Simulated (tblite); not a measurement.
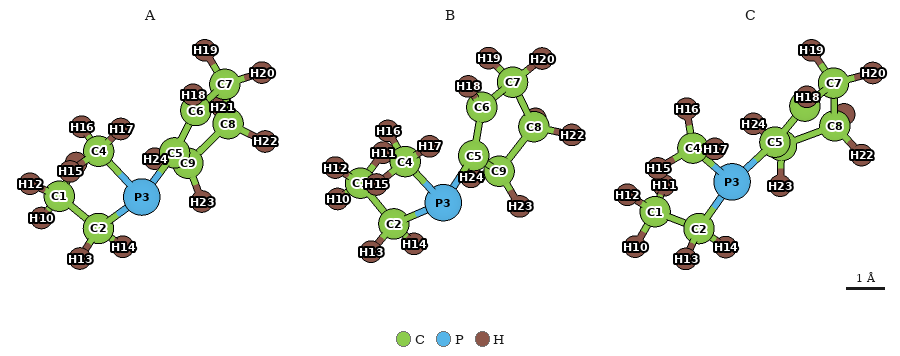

3 geometries from one relaxation of C8H15P, in shuffled order. Style: ball-and-stick. Shown from a free direction.

All numbers below come from tblite, GFN2-xTB geometry optimisation, gas phase. 

**Put them in the order of the run, from the start to the converged end.**

C, A, B. They are steps 0, 71, 194, at +35.9 kcal/mol, +1.71 kcal/mol relative to the last. Over 194 geometry steps the energy falls by 35.9 kcal/mol. H24 moves most after the best rigid fit: 1.49 Å. Largest moves by element: H 1.49 Å, C 0.86 Å, P 0.64 Å. Near-neighbour distances that change, for instance: C1–C2 1.472 → 1.522 Å, C1–H10 1.136 → 1.089 Å, C2–P3 1.827 → 1.870 Å, C1–H12 1.123 → 1.087 Å. Bond angles that change, for instance: C2–P3–C5 114.8° → 98.8°, C2–P3–C4 115.3° → 100.2°, C4–P3–C5 114.5° → 100.2°. Groups turn about C7–C8 by about 25°. The run took 1.8 s on 1 thread of Arm Neoverse V1 (shared host).
